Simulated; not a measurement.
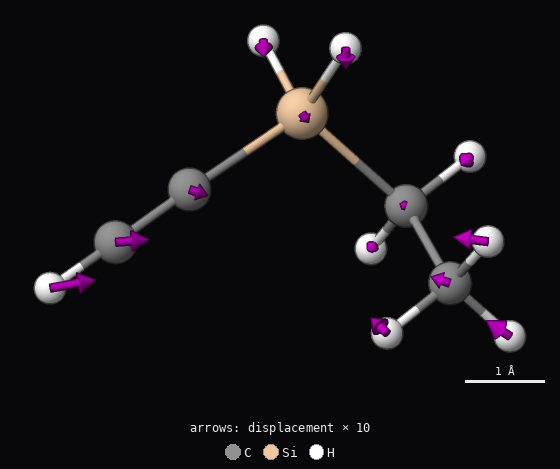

A relaxation of C₄H₈Si. The starting structure is drawn; purple arrows show the displacements, magnified 10 times. The two geometries are superimposed by the best rigid fit.

A ball-and-stick model, seen at a tilt.

The start comes from PBE-D4/def2-SVP.

Computed with RKS PBE0-D4/def2-TZVP. (force threshold 0.005 eV/Å; at most 150 steps)

### Which element moves most?

Hydrogen: up to 0.062 Å, against 0.045 Å for carbon.

### What happened in the run?

After 4 accepted moves (5 points after the start) the energy has fallen by 6.72 kJ/mol. Largest force component: 1.7 eV/Å at the start, 0.0021 eV/Å at the end. The line search rejected the trial step at point 4 of the run, counted from 0. The largest move after the best rigid fit is that of an H atom, 0.062 Å. By element the largest moves are H 0.062 Å, C 0.045 Å, Si 0.016 Å. Among the contacts that change: C–Si 1.895 → 1.872 Å, C–C 1.229 → 1.207 Å, H–Si 1.505 → 1.487 Å, C–H 1.109 → 1.093 Å. Cost: 23 s on 4 threads of Arm Neoverse V2, with other jobs on the host.
